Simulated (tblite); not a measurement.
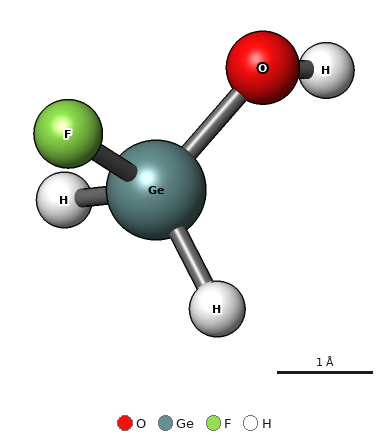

**Figure 1.** The input geometry (ball-and-stick view, seen at a tilt). Sticks mark near contacts.

## GeH₃OF: geometry relaxation

The run: geometry relaxation of GeH₃OF, SMILES [OH][GeH2][F]. Method and program: GFN2-xTB, R-SCC (tblite 0.8.0).

The geometry comes from this level: GFN2-xTB.

The program's output:
```
step      energy/Eh       max grad     grad norm
   0    -12.319692519    3.099e-04    6.232e-04
   1    -12.319692787    2.012e-04    3.360e-04
   2    -12.319692957    1.224e-04    2.831e-04
   3    -12.319693092    1.129e-04    2.778e-04
   4    -12.319693208    1.097e-04    2.737e-04
   5    -12.319693348    1.186e-04    2.631e-04
   6    -12.319693454    7.765e-05    1.989e-04
   7    -12.319693499    5.725e-05    1.090e-04
   8    -12.319693512    3.814e-05    7.334e-05
   9    -12.319693521    3.153e-05    6.662e-05
  10    -12.319693528    2.801e-05    5.901e-05
converged: True - Optimization terminated successfully.
final geometry (angstrom)
O     -1.076766    -0.550301    -0.502878
Ge     0.346437     0.146602     0.165360
F      1.165219    -1.267714     0.694367
H     -1.751816    -0.003295    -0.895323
H      1.241050     0.746443    -0.876106
H      0.075876     0.928255     1.414579
Energy: -7730.72472608 kcal/mol
HOMO -12.1757 eV
LUMO -4.1937 eV, gap 7.9820 eV
|mu|: 4.0870 D, components -1.6766 3.5470 -1.1452
Charges: O1=-0.4218 Ge2=+0.3185 F3=-0.2601 H4=+0.3192 H5=+0.0220 H6=+0.0221
```

Trajectory as extended XYZ (Å, eV, eV/Å), 11 frames, from step=0 to step=10:
```
6
Properties=species:S:1:pos:R:3:forces:R:3 step=0 energy=-335.23591
O    -1.0772   -0.5498   -0.5017   -0.0107   0.0047  -0.0125
Ge    0.3471    0.1465    0.1643   -0.0043  -0.0056   0.0159
F     1.1650   -1.2680    0.6953   -0.0014   0.0056  -0.0062
H    -1.7525   -0.0037   -0.8957    0.0129  -0.0069   0.0072
H     1.2417    0.7477   -0.8758    0.0029  -0.0019  -0.0075
H     0.0760    0.9273    1.4136    0.0005   0.0040   0.0030
6
Properties=species:S:1:pos:R:3:forces:R:3 step=1 energy=-335.23592
O    -1.0773   -0.5497   -0.5018    0.0017  -0.0032  -0.0049
Ge    0.3470    0.1465    0.1644   -0.0044  -0.0037   0.0103
F     1.1650   -1.2680    0.6952   -0.0008   0.0039  -0.0052
H    -1.7524   -0.0037   -0.8956    0.0022   0.0018   0.0009
H     1.2417    0.7477   -0.8759    0.0011  -0.0029  -0.0051
H     0.0760    0.9273    1.4136    0.0002   0.0043   0.0039
6
Properties=species:S:1:pos:R:3:forces:R:3 step=2 energy=-335.23592
O    -1.0773   -0.5498   -0.5019    0.0063  -0.0061  -0.0015
Ge    0.3469    0.1464    0.1647   -0.0029  -0.0003   0.0035
F     1.1650   -1.2679    0.6951    0.0003   0.0013  -0.0037
H    -1.7523   -0.0037   -0.8956   -0.0019   0.0050  -0.0014
H     1.2418    0.7476   -0.8760   -0.0016  -0.0042  -0.0016
H     0.0760    0.9274    1.4137   -0.0002   0.0044   0.0048
6
Properties=species:S:1:pos:R:3:forces:R:3 step=3 energy=-335.23593
O    -1.0773   -0.5499   -0.5021    0.0058  -0.0054  -0.0008
Ge    0.3468    0.1463    0.1649   -0.0008   0.0033  -0.0026
F     1.1650   -1.2678    0.6950    0.0014  -0.0012  -0.0021
H    -1.7523   -0.0037   -0.8955   -0.0018   0.0046  -0.0013
H     1.2418    0.7475   -0.8761   -0.0041  -0.0053   0.0018
H     0.0760    0.9275    1.4138   -0.0005   0.0040   0.0050
6
Properties=species:S:1:pos:R:3:forces:R:3 step=4 energy=-335.23593
O    -1.0772   -0.5500   -0.5022    0.0031  -0.0027  -0.0015
Ge    0.3467    0.1463    0.1651    0.0006   0.0054  -0.0056
F     1.1650   -1.2677    0.6948    0.0021  -0.0026  -0.0008
H    -1.7522   -0.0036   -0.8955    0.0003   0.0023   0.0001
H     1.2417    0.7473   -0.8762   -0.0054  -0.0055   0.0038
H     0.0760    0.9277    1.4140   -0.0006   0.0031   0.0041
6
Properties=species:S:1:pos:R:3:forces:R:3 step=5 energy=-335.23593
O    -1.0770   -0.5502   -0.5025   -0.0003   0.0011  -0.0023
Ge    0.3466    0.1463    0.1653    0.0012   0.0058  -0.0061
F     1.1650   -1.2677    0.6946    0.0023  -0.0031   0.0004
H    -1.7521   -0.0034   -0.8955    0.0029  -0.0006   0.0018
H     1.2415    0.7470   -0.8762   -0.0055  -0.0046   0.0045
H     0.0759    0.9280    1.4143   -0.0006   0.0014   0.0017
6
Properties=species:S:1:pos:R:3:forces:R:3 step=6 energy=-335.23594
O    -1.0769   -0.5504   -0.5027   -0.0014   0.0034  -0.0021
Ge    0.3465    0.1465    0.1654    0.0006   0.0037  -0.0032
F     1.1651   -1.2677    0.6944    0.0017  -0.0019   0.0008
H    -1.7519   -0.0033   -0.8954    0.0034  -0.0020   0.0022
H     1.2414    0.7467   -0.8762   -0.0040  -0.0028   0.0032
H     0.0759    0.9282    1.4146   -0.0003  -0.0004  -0.0009
6
Properties=species:S:1:pos:R:3:forces:R:3 step=7 energy=-335.23594
O    -1.0769   -0.5504   -0.5028   -0.0001   0.0029  -0.0010
Ge    0.3464    0.1466    0.1653   -0.0002   0.0009   0.0001
F     1.1651   -1.2677    0.6944    0.0009  -0.0003   0.0005
H    -1.7519   -0.0033   -0.8954    0.0018  -0.0011   0.0014
H     1.2412    0.7466   -0.8762   -0.0021  -0.0012   0.0012
H     0.0759    0.9283    1.4147   -0.0002  -0.0012  -0.0022
6
Properties=species:S:1:pos:R:3:forces:R:3 step=8 energy=-335.23594
O    -1.0768   -0.5504   -0.5029    0.0011   0.0017  -0.0003
Ge    0.3464    0.1466    0.1653   -0.0004  -0.0006   0.0014
F     1.1652   -1.2677    0.6944    0.0004   0.0005   0.0002
H    -1.7518   -0.0033   -0.8954    0.0003   0.0000   0.0005
H     1.2412    0.7465   -0.8761   -0.0012  -0.0006   0.0002
H     0.0759    0.9283    1.4147   -0.0002  -0.0010  -0.0020
6
Properties=species:S:1:pos:R:3:forces:R:3 step=9 energy=-335.23594
O    -1.0768   -0.5504   -0.5029    0.0016   0.0006   0.0001
Ge    0.3464    0.1466    0.1653   -0.0001  -0.0013   0.0015
F     1.1652   -1.2677    0.6944    0.0002   0.0008   0.0001
H    -1.7518   -0.0033   -0.8953   -0.0007   0.0008   0.0000
H     1.2411    0.7465   -0.8761   -0.0007  -0.0003  -0.0003
H     0.0759    0.9283    1.4146   -0.0003  -0.0006  -0.0013
6
Properties=species:S:1:pos:R:3:forces:R:3 step=10 energy=-335.23594
O    -1.0768   -0.5503   -0.5029    0.0013  -0.0003   0.0001
Ge    0.3464    0.1466    0.1654    0.0004  -0.0014   0.0010
F     1.1652   -1.2677    0.6944    0.0002   0.0007   0.0001
H    -1.7518   -0.0033   -0.8953   -0.0011   0.0012  -0.0003
H     1.2410    0.7464   -0.8761   -0.0003   0.0000  -0.0006
H     0.0759    0.9283    1.4146   -0.0005  -0.0001  -0.0003
```

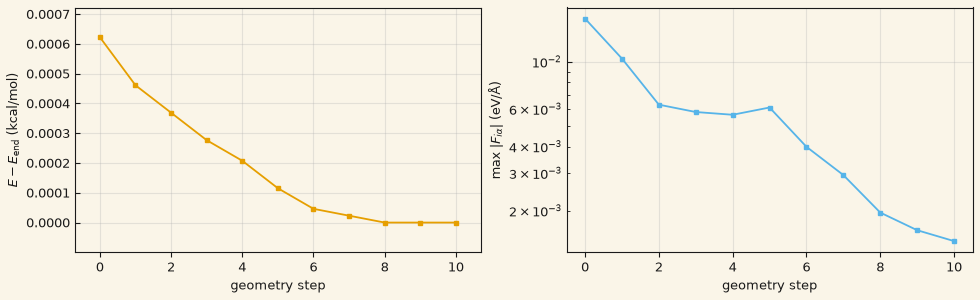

**Figure 2.** Progress of the relaxation, step by step (steps are counted from 0). Over 10 geometry steps the energy falls by next to nothing (0.0 kcal/mol). The largest force component goes from 0.016 to 0.0014 eV/Å. The atoms keep their places after the best rigid fit (all moves are under 0.005 Å).

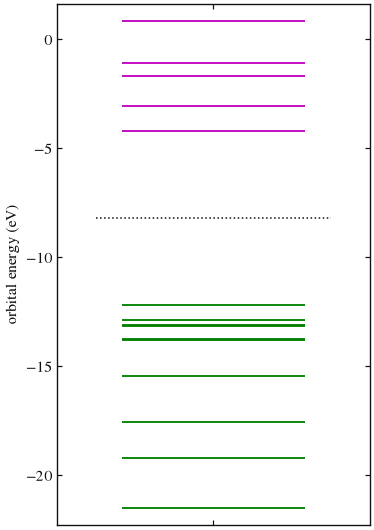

**Figure 3.** Orbital energies near the frontier; the dotted line parts filled from empty levels, and levels within 0.02 eV of each other stand side by side. Highest filled −12.18 eV, lowest empty −4.19 eV, 7.99 eV apart.

The run was set up as follows.

Input file (script.py):
```python
"""GFN2-xTB geometry optimisation"""
import json
import numpy as np
from tblite.interface import Calculator
from tblite.interface import symbols_to_numbers
from scipy.optimize import minimize

symbols = list(map(str, np.loadtxt("start.xyz", skiprows=2, usecols=0, dtype=str, ndmin=1)))
numbers = np.array(symbols_to_numbers(symbols))
positions = np.loadtxt("start.xyz", skiprows=2, usecols=(1, 2, 3), ndmin=2) / 0.5291772

xtb = Calculator("GFN2-xTB", numbers, positions, charge=0, uhf=0)
xtb.set("verbosity", 0)
xtb.set("accuracy", 0.01)
last, frames, energies, grads = [None], [], [], []

def fun(x):
    xtb.update(x.reshape(-1, 3))
    last[0] = xtb.singlepoint(last[0])
    return float(last[0].get('energy')), last[0].get('gradient').ravel()

def show(x):
    e, g = fun(x)
    frames.append(x.reshape(-1, 3).tolist())
    energies.append(e)
    grads.append(g.reshape(-1, 3).tolist())
    print(f"{len(energies) - 1:4d} {e:16.9f} {np.abs(g).max():12.3e} {np.linalg.norm(g):12.3e}")

print("step      energy/Eh       max grad     grad norm")
show(positions.ravel())
opt = minimize(fun, positions.ravel(), jac=True, method="BFGS", callback=show, options={"gtol": 3e-05, "maxiter": 500})
print("converged:", opt.success, "-", opt.message)
fun(opt.x)
sp = last[0]
final = opt.x.reshape(-1, 3)
print("final geometry (angstrom)")
for s, p in zip(symbols, final * 0.529177210903):
    print(f"{s:<2} {p[0]:12.6f} {p[1]:12.6f} {p[2]:12.6f}")
print(f"Energy: {sp.get('energy') * 627.5095:.8f} kcal/mol")
eps = np.atleast_2d(sp.get("orbital-energies")) * 27.211386
occ = np.atleast_2d(sp.get("orbital-occupations"))
filled = occ.sum(axis=0) if eps.shape[0] == 1 else occ[0]
homo = np.nonzero(filled > 0.5)[0].max()
print(f"HOMO {eps[0, homo]:.4f} eV")
if homo + 1 < eps.shape[1]:
    print(f"LUMO {eps[0, homo + 1]:.4f} eV, gap {eps[0, homo + 1] - eps[0, homo]:.4f} eV")
mu = sp.get("dipole") * 2.541746
print(f"|mu|: {np.linalg.norm(mu):.4f} D, components " + " ".join(f"{c:.4f}" for c in mu))
q = sp.get("charges")
print("Charges:", " ".join(f"{s}{i + 1}={c:+.4f}" for i, (s, c) in enumerate(zip(symbols, q))))
out = {k: np.asarray(sp.get(k)).tolist() for k in ("energy", "gradient", "charges", "dipole", "orbital-energies", "orbital-occupations")}
out.update(symbols=symbols, positions=(positions * 0.529177210903).tolist(), final=final.tolist(), frames=frames, step_energies=energies, grads=grads, success=bool(opt.success))
json.dump(out, open("results.json", "w"))
```

File start.xyz:
```
6

O     -1.077210    -0.549790    -0.501670
Ge     0.347080     0.146520     0.164270
F      1.165020    -1.268030     0.695300
H     -1.752540    -0.003650    -0.895700
H      1.241700     0.747690    -0.875800
H      0.075950     0.927250     1.413600
```

Launch command:
```bash
python script.py
```

Results in brief:

| quantity | value |
| --- | --- |
| outcome | converged |
| total energy | −12.319694 hartree |
| basis functions | 20 |
| largest force | 0.002 eV/Å |
| HOMO | −12.18 eV |
| LUMO | −4.19 eV |
| dipole moment | 4.09 D |
| hardware | 1 thread of Intel Xeon @ 2.70GHz, 189 GiB of memory available, shared host |
| wall time | 0.74 s |
| peak memory | 0.081 GiB |
